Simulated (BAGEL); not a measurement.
# PBE0/cc-pVDZ (density fitting with qzvpp-jkfit) run of C2HFO2 (SMILES O=C1OC1F)

What is the energy change on altering one bond length of C2HFO2 at PBE0/cc-pVDZ (density fitting with qzvpp-jkfit)? 

Program for the calculation: BAGEL 1.2.2.

### Step 1. The system as given

C2HFO2 has 6 atoms, charge 0, and is taken as a singlet. SMILES: `O=C1OC1F`. Geometry: relaxed at PBE0-D4/def2-TZVP.

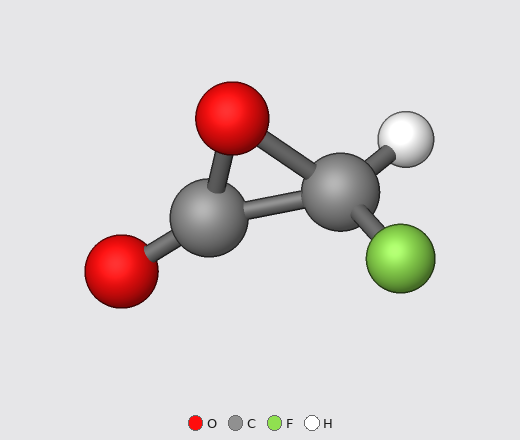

The structure, seen from a chosen angle (oxygen red, carbon grey, fluorine green, hydrogen white).

### Step 2. A single-point energy at PBE0/cc-pVDZ (density fitting with qzvpp-jkfit)

File job.json:

```json
{ "bagel": [

{
  "title": "molecule",
  "basis": "cc-pvdz.json",
  "df_basis": "qzvpp-jkfit",
  "angstrom": true,
  "geometry": [
    { "atom": "O", "xyz": [      -0.635200,      -1.919200,       0.071700 ] },
    { "atom": "C", "xyz": [      -0.117100,      -0.862400,       0.028300 ] },
    { "atom": "O", "xyz": [       1.094400,      -0.341000,      -0.198800 ] },
    { "atom": "C", "xyz": [      -0.014300,       0.576300,       0.067400 ] },
    { "atom": "F", "xyz": [      -0.384000,       1.307800,      -0.981200 ] },
    { "atom": "H", "xyz": [       0.098400,       1.174500,       0.966500 ] }
  ]
},

{
  "title": "ks",
  "xc_func": "pbe0"
},

{
  "title": "print",
  "file": "orbitals.molden",
  "orbitals": true
}

]}
```

The basis set cc-pVDZ is read from a file made from the Basis Set Exchange's data (not shown).

On the command line:

```console
$ BAGEL_NUM_THREADS=1 BAGEL job.json > job.out
```

Log:

```text
* using 1 threads per process

  ===============================================================
  ===============================================================

  *** Geometry ***

  { "atom" : "O", "xyz" : [     -1.200354,     -3.626762,      0.135493 ] },
  { "atom" : "C", "xyz" : [     -0.221287,     -1.629700,      0.053479 ] },
  { "atom" : "O", "xyz" : [      2.068116,     -0.644397,     -0.375678 ] },
  { "atom" : "C", "xyz" : [     -0.027023,      1.089049,      0.127368 ] },
  { "atom" : "F", "xyz" : [     -0.725655,      2.471384,     -1.854199 ] },
  { "atom" : "H", "xyz" : [      0.185949,      2.219483,      1.826420 ] },

  Number of auxiliary basis functions:      399

  Since a DF basis is specified, we compute 2- and 3-index integrals:
    o Being stored without compression. Storage requirement is 0.018 GB

  Number of basis functions:       75
  Number of electrons      :       38

    * METHOD: MOLECULE                             0.12

  *** Kohn-Sham DFT ***

    * Removing 11213 points whose weight is below 1.00e-10
    * Grid points: 78223

  === Nuclear Repulsion ===
   166.0514333335

       - DIIS with orbital gradients will be used.

  === KS iteration (pbe0 / cc-pvdz.json) ===
      0       -296.16319907          0.14761968           0.19
      1       -256.83518651          0.24876503           0.17
      2       -277.09344593          0.19550171           0.17
      3       -311.80884590          0.14277848           0.17
      4       -317.73308600          0.10923376           0.17
      5       -325.63056056          0.04130787           0.17
      6       -326.24744608          0.03201284           0.17
      7       -326.65685255          0.01193198           0.17
      8       -326.68162696          0.00891607           0.17
      9       -326.72665742          0.00201718           0.17
     10       -326.72709458          0.00177067           0.17
     11       -326.72890269          0.00020372           0.17
     12       -326.72891841          0.00006455           0.17
     13       -326.72892047          0.00002316           0.17
     14       -326.72892068          0.00000918           0.17
     15       -326.72892073          0.00000361           0.18
     16       -326.72892073          0.00000115           0.18
     17       -326.72892073          0.00000055           0.17
     18       -326.72892073          0.00000021           0.17
     19       -326.72892073          0.00000010           0.17
     20       -326.72892073          0.00000003           0.17
     21       -326.72892073          0.00000006           0.17
     22       -326.72892073          0.00000000           0.17
    * SCF iteration converged.

    * Permanent dipole moment:
           (   -0.043399,    -0.811139,    -0.489803) a.u.

    * METHOD: KS                                   4.33

    * METHOD: PRINT                                0.01

  ===============================================================
```

It took 4.8 s on 1 thread of Arm Neoverse V2, shared host; peak memory 0.29 GiB.

### Step 3. The distorted shape

File input.json:

```json
{ "bagel" : [

{
  "title" : "molecule",
  "basis" : "cc-pvdz.json",
  "df_basis" : "qzvpp-jkfit",
  "angstrom" : true,
  "geometry" : [
    { "atom" : "O", "xyz" : [   -0.450342,   -2.284966,    0.596023 ] },
    { "atom" : "C", "xyz" : [    0.067758,   -1.228166,    0.552623 ] },
    { "atom" : "O", "xyz" : [    1.279258,   -0.706766,    0.325523 ] },
    { "atom" : "C", "xyz" : [    0.170558,    0.210534,    0.591723 ] },
    { "atom" : "F", "xyz" : [   -0.384000,    1.307800,   -0.981200 ] },
    { "atom" : "H", "xyz" : [    0.283258,    0.808734,    1.490823 ] }
  ]
},
{ "title" : "ks", "xc_func" : "pbe0" },
{ "title" : "print", "file" : "orbitals.molden", "orbitals" : true }

]}
```

The basis set cc-pVDZ is read from a file made from the Basis Set Exchange's data (not shown).

On the command line:

```console
$ BAGEL_NUM_THREADS=1 BAGEL input.json > input.out
```

Log:

```text
* using 1 threads per process

  ===============================================================
  ===============================================================

  *** Geometry ***

  { "atom" : "O", "xyz" : [     -0.851023,     -4.317960,      1.126320 ] },
  { "atom" : "C", "xyz" : [      0.128044,     -2.320897,      1.044306 ] },
  { "atom" : "O", "xyz" : [      2.417447,     -1.335594,      0.615149 ] },
  { "atom" : "C", "xyz" : [      0.322308,      0.397852,      1.118194 ] },
  { "atom" : "F", "xyz" : [     -0.725655,      2.471384,     -1.854199 ] },
  { "atom" : "H", "xyz" : [      0.535280,      1.528286,      2.817247 ] },

  Number of auxiliary basis functions:      399

  Since a DF basis is specified, we compute 2- and 3-index integrals:
    o Being stored without compression. Storage requirement is 0.018 GB

  Number of basis functions:       75
  Number of electrons      :       38

    * METHOD: MOLECULE                             0.12

  *** Kohn-Sham DFT ***

    * Removing 10428 points whose weight is below 1.00e-10
    * Grid points: 79008

  === Nuclear Repulsion ===
   151.3546515297

       - DIIS with orbital gradients will be used.

  === KS iteration (pbe0 / cc-pvdz.json) ===
      0       -300.69780875          0.12516337           0.19
      1       -285.23781081          0.21179897           0.18
      2       -291.77922860          0.19468567           0.18
      3       -315.05030460          0.12813692           0.18
      4       -317.41635555          0.10277807           0.18
      5       -321.87419274          0.07771914           0.18
      6       -325.27010658          0.04667778           0.18
      7       -326.36613962          0.02090360           0.18
      8       -326.52475477          0.01360922           0.18
      9       -326.57429540          0.00902020           0.18
     10       -326.61825175          0.00126718           0.18
     11       -326.61823566          0.00132549           0.18
     12       -326.61908864          0.00021202           0.18
     13       -326.61906911          0.00027969           0.18
     14       -326.61911294          0.00004299           0.18
     15       -326.61911344          0.00002942           0.18
     16       -326.61911377          0.00001394           0.18
     17       -326.61911388          0.00000314           0.18
     18       -326.61911388          0.00000171           0.18
     19       -326.61911388          0.00000036           0.18
     20       -326.61911388          0.00000023           0.18
     21       -326.61911388          0.00000037           0.18
     22       -326.61911388          0.00000014           0.18
     23       -326.61911388          0.00000006           0.18
     24       -326.61911388          0.00000003           0.18
     25       -326.61911388          0.00000001           0.18
    * SCF iteration converged.

    * Permanent dipole moment:
           (   -0.395903,    -0.054016,    -1.168181) a.u.

    * METHOD: KS                                   4.90

    * METHOD: PRINT                                0.01

  ===============================================================
```

Wall time 5.4 s (1 thread of Arm Neoverse V2, shared host); peak memory 0.29 GiB.

### Step 4. Results

Level: PBE0/cc-pVDZ (density fitting with qzvpp-jkfit).

| quantity | value |
| --- | --- |
| first shape: total energy | -326.72892 Eh |
| first shape: dipole moment | 2.41 D |
| first shape: HOMO energy | -8.26 eV |
| first shape: LUMO energy | -0.46 eV |
| first shape: HOMO–LUMO gap | 7.81 eV |
| distorted shape: total energy | -326.61911 Eh |
| distorted shape: dipole moment | 3.14 D |
| distorted shape: HOMO energy | -9.25 eV |
| distorted shape: LUMO energy | -3.82 eV |
| distorted shape: HOMO–LUMO gap | 5.43 eV |
| energy change with the C4–F5 bond stretched from 1.331 to 1.996 Å | 2.988 eV |

With the C4–F5 bond stretched from 1.331 to 1.996 Å the energy rises by 2.99 eV (288 kJ/mol). The first shape isn't relaxed at this level, so the change isn't measured from a minimum.
